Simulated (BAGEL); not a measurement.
**AlSiH3F2 (SMILES [F][Al]([F])[SiH3]): HF/6-31G(d) (density fitting with qzvpp-jkfit, spherical functions)**

What is the vertical singlet–triplet gap of AlSiH3F2 at HF/6-31G* (density fitting with qzvpp-jkfit, spherical functions)? 

Program for the calculation: BAGEL 1.2.2.

6 further runs of the same task are left out: 5 that didn't finish, 1 set aside as unsound or not needed.

## Step 1: The system as given

The species is AlSiH3F2 (7 atoms), meant as a singlet with charge 0. SMILES: `[F][Al]([F])[SiH3]`. Geometry: relaxed at PBE0-D4/def2-TZVP.

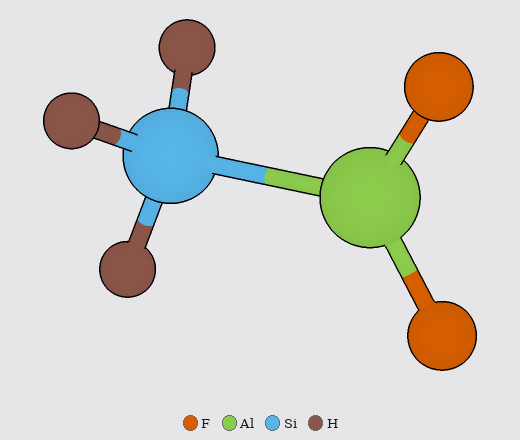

The structure, seen from a chosen angle (fluorine orange, aluminium green, silicon blue, hydrogen brown).

## Step 2: The energy at HF/6-31G(d) (density fitting with qzvpp-jkfit, spherical functions)

Contents of hf.json:

```json
{ "bagel" : [

{
  "title" : "molecule",
  "basis" : "6-31gs.json",
  "df_basis" : "qzvpp-jkfit",
  "angstrom" : true,
  "geometry" : [
    { "atom" : "F", "xyz" : [       1.132200,      -0.635500,       2.299300 ] },
    { "atom" : "Al", "xyz" : [       0.637500,      -0.942400,       0.762600 ] },
    { "atom" : "F", "xyz" : [       0.934400,      -2.446300,       0.169800 ] },
    { "atom" : "Si", "xyz" : [      -0.483600,       0.731300,      -0.597700 ] },
    { "atom" : "H", "xyz" : [       0.313100,       0.992200,      -1.826700 ] },
    { "atom" : "H", "xyz" : [      -0.649000,       2.003300,       0.152200 ] },
    { "atom" : "H", "xyz" : [      -1.823500,       0.229400,      -1.005000 ] }
  ]
},

{ "title" : "hf" },

{ "title" : "print", "file" : "orbitals.molden", "orbitals" : true }

]}
```

The basis set 6-31G* is read from a file made from the Basis Set Exchange's data (not shown).

Command:

```
BAGEL_NUM_THREADS=1 BAGEL hf.json > hf.out
```

Output:

```text
* using 1 threads per process

  ===============================================================
  ===============================================================

  *** Geometry ***

  { "atom" : "F", "xyz" : [      2.139548,     -1.200921,      4.345047 ] },
  { "atom" : "Al", "xyz" : [      1.204700,     -1.780878,      1.441105 ] },
  { "atom" : "F", "xyz" : [      1.765760,     -4.622837,      0.320875 ] },
  { "atom" : "Si", "xyz" : [     -0.913872,      1.381957,     -1.129489 ] },
  { "atom" : "H", "xyz" : [      0.591673,      1.874986,     -3.451963 ] },
  { "atom" : "H", "xyz" : [     -1.226432,      3.785688,      0.287616 ] },
  { "atom" : "H", "xyz" : [     -3.445916,      0.433503,     -1.899175 ] },

  Number of auxiliary basis functions:      464

  Since a DF basis is specified, we compute 2- and 3-index integrals:
    o Being stored without compression. Storage requirement is 0.018 GB

  Number of basis functions:       70
  Number of electrons      :       48

    * METHOD: MOLECULE                             0.21

  *** RHF ***

  === Nuclear Repulsion ===
   196.2294800119

      * DIIS with orbital gradients will be used.

  === RHF iteration (6-31gs.json) ===
      0       -731.29183035          0.02636946           0.05
      1       -731.47766165          0.01780168           0.05
      2       -731.58890369          0.00150019           0.05
      3       -731.59077076          0.00027685           0.05
      4       -731.59083343          0.00006102           0.05
      5       -731.59083792          0.00001197           0.05
      6       -731.59083809          0.00000272           0.05
      7       -731.59083810          0.00000114           0.05
      8       -731.59083810          0.00000033           0.05
      9       -731.59083810          0.00000009           0.05
     10       -731.59083810          0.00000003           0.05
     11       -731.59083810          0.00000001           0.05
    * SCF iteration converged.

    * Permanent dipole moment:
           (    0.304574,    -0.468522,     0.354164) a.u.

    * METHOD: HF                                   0.70

    * METHOD: PRINT                                0.01

  ===============================================================
```

Wall time 1.1 s (1 thread of Arm Neoverse V1, shared host); peak memory 0.099 GiB.

## Step 3: The triplet, same level

Contents of input.json:

```json
{ "bagel": [

{
  "title": "molecule",
  "basis": "6-31gs.json",
  "df_basis": "qzvpp-jkfit",
  "angstrom": true,
  "geometry": [
    { "atom": "F", "xyz": [    1.132200,   -0.635500,    2.299300 ] },
    { "atom": "Al", "xyz": [    0.637500,   -0.942400,    0.762600 ] },
    { "atom": "F", "xyz": [    0.934400,   -2.446300,    0.169800 ] },
    { "atom": "Si", "xyz": [   -0.483600,    0.731300,   -0.597700 ] },
    { "atom": "H", "xyz": [    0.313100,    0.992200,   -1.826700 ] },
    { "atom": "H", "xyz": [   -0.649000,    2.003300,    0.152200 ] },
    { "atom": "H", "xyz": [   -1.823500,    0.229400,   -1.005000 ] }
  ]
},
{ "title": "uhf", "nopen": 2 },
{ "title": "print", "file": "orbitals.molden", "orbitals": true }

]}
```

The basis set 6-31G* is read from a file made from the Basis Set Exchange's data (not shown).

Command:

```
BAGEL_NUM_THREADS=1 BAGEL input.json > input.out
```

Output:

```text
* using 1 threads per process

  ===============================================================
  ===============================================================

  *** Geometry ***

  { "atom" : "F", "xyz" : [      2.139548,     -1.200921,      4.345047 ] },
  { "atom" : "Al", "xyz" : [      1.204700,     -1.780878,      1.441105 ] },
  { "atom" : "F", "xyz" : [      1.765760,     -4.622837,      0.320875 ] },
  { "atom" : "Si", "xyz" : [     -0.913872,      1.381957,     -1.129489 ] },
  { "atom" : "H", "xyz" : [      0.591673,      1.874986,     -3.451963 ] },
  { "atom" : "H", "xyz" : [     -1.226432,      3.785688,      0.287616 ] },
  { "atom" : "H", "xyz" : [     -3.445916,      0.433503,     -1.899175 ] },

  Number of auxiliary basis functions:      464

  Since a DF basis is specified, we compute 2- and 3-index integrals:
    o Being stored without compression. Storage requirement is 0.018 GB

  Number of basis functions:       70
  Number of electrons      :       48

    * METHOD: MOLECULE                             0.21

  *** Open-shell HF ***

  === Nuclear Repulsion ===
   196.2294800119

      * DIIS with orbital gradients will be used.

  === UHF iteration (6-31gs.json) ===
      0       -731.03573807          0.05097019           0.10
      1       -731.21017638          0.03912818           0.10
      2       -731.29176990          0.02529873           0.10
      3       -731.35191373          0.00152033           0.10
      4       -731.35335108          0.00059371           0.10
      5       -731.35362823          0.00020193           0.10
      6       -731.35370590          0.00010833           0.10
      7       -731.35374804          0.00011283           0.10
      8       -731.35371183          0.00009672           0.10
      9       -731.35370139          0.00008256           0.10
     10       -731.35371497          0.00007797           0.10
     11       -731.35377484          0.00007105           0.10
     12       -731.35386151          0.00006304           0.10
     13       -731.35394336          0.00005198           0.10
     14       -731.35402964          0.00004518           0.10
     15       -731.35403343          0.00003748           0.10
     16       -731.35406289          0.00005343           0.10
     17       -731.35406162          0.00005527           0.10
     18       -731.35405352          0.00003152           0.10
     19       -731.35406241          0.00002574           0.10
     20       -731.35406796          0.00002156           0.10
     21       -731.35407740          0.00001363           0.10
     22       -731.35407815          0.00000584           0.10
     23       -731.35407825          0.00000270           0.10
     24       -731.35407825          0.00000200           0.10
     25       -731.35407826          0.00000145           0.10
     26       -731.35407826          0.00000150           0.10
     27       -731.35407826          0.00000169           0.10
     28       -731.35407823          0.00000108           0.10
     29       -731.35407823          0.00000103           0.10
     30       -731.35407823          0.00000097           0.10
     31       -731.35407822          0.00000100           0.10
     32       -731.35407822          0.00000100           0.10
     33       -731.35407823          0.00000091           0.10
     34       -731.35407823          0.00000076           0.10
     35       -731.35407824          0.00000053           0.10
     36       -731.35407825          0.00000039           0.10
     37       -731.35407825          0.00000031           0.10
     38       -731.35407825          0.00000030           0.10
     39       -731.35407825          0.00000031           0.10
     40       -731.35407825          0.00000029           0.10
     41       -731.35407825          0.00000027           0.10
     42       -731.35407825          0.00000025           0.10
     43       -731.35407825          0.00000024           0.10
     44       -731.35407825          0.00000027           0.10
     45       -731.35407825          0.00000025           0.10
     46       -731.35407825          0.00000017           0.10
     47       -731.35407825          0.00000011           0.10
     48       -731.35407825          0.00000009           0.10
     49       -731.35407825          0.00000008           0.10
     50       -731.35407825          0.00000008           0.10
     51       -731.35407825          0.00000008           0.10
     52       -731.35407825          0.00000008           0.10
     53       -731.35407825          0.00000008           0.10
     54       -731.35407825          0.00000008           0.10
     55       -731.35407825          0.00000008           0.10
     56       -731.35407825          0.00000008           0.10
     57       -731.35407825          0.00000007           0.10
     58       -731.35407825          0.00000006           0.10
     59       -731.35407825          0.00000005           0.10
     60       -731.35407825          0.00000005           0.10
     61       -731.35407825          0.00000004           0.10
     62       -731.35407825          0.00000002           0.10
     63       -731.35407825          0.00000001           0.10
     64       -731.35407825          0.00000001           0.10
     65       -731.35407825          0.00000001           0.10
     66       -731.35407825          0.00000001           0.10
     67       -731.35407825          0.00000001           0.10
     68       -731.35407825          0.00000001           0.10
     69       -731.35407825          0.00000002           0.10
     70       -731.35407825          0.00000002           0.10
     71       -731.35407825          0.00000002           0.10
     72       -731.35407825          0.00000001           0.10
     73       -731.35407825          0.00000001           0.10
     74       -731.35407825          0.00000001           0.10
     75       -731.35407825          0.00000001           0.10
     76       -731.35407825          0.00000001           0.10
    * SCF iteration converged.

    * S^2 (UHF) is 2.0075

    * Permanent dipole moment:
           (    0.891057,    -1.097749,     1.278898) a.u.

    * METHOD: UHF                                  7.57

    * METHOD: PRINT                                0.01

  ===============================================================
```

It took 8.1 s on 1 thread of Arm Neoverse V1, shared host; peak memory 0.099 GiB.

## Step 4: Outcome

At HF/6-31G* (density fitting with qzvpp-jkfit, spherical functions):

| quantity | value |
| --- | --- |
| singlet: total energy | -731.59084 Eh |
| singlet: dipole moment | 1.68 D |
| singlet: HOMO energy | -11.28 eV |
| singlet: LUMO energy | 1.52 eV |
| singlet: HOMO–LUMO gap | 12.80 eV |
| triplet: total energy | -731.35408 Eh |
| triplet: dipole moment | 4.85 D |
| triplet: ⟨S²⟩ | 2.007 |
| vertical energy of the triplet above the singlet | 6.443 eV |

What this shows: At this shape the triplet lies 6.44 eV (149 kcal/mol) above the singlet.
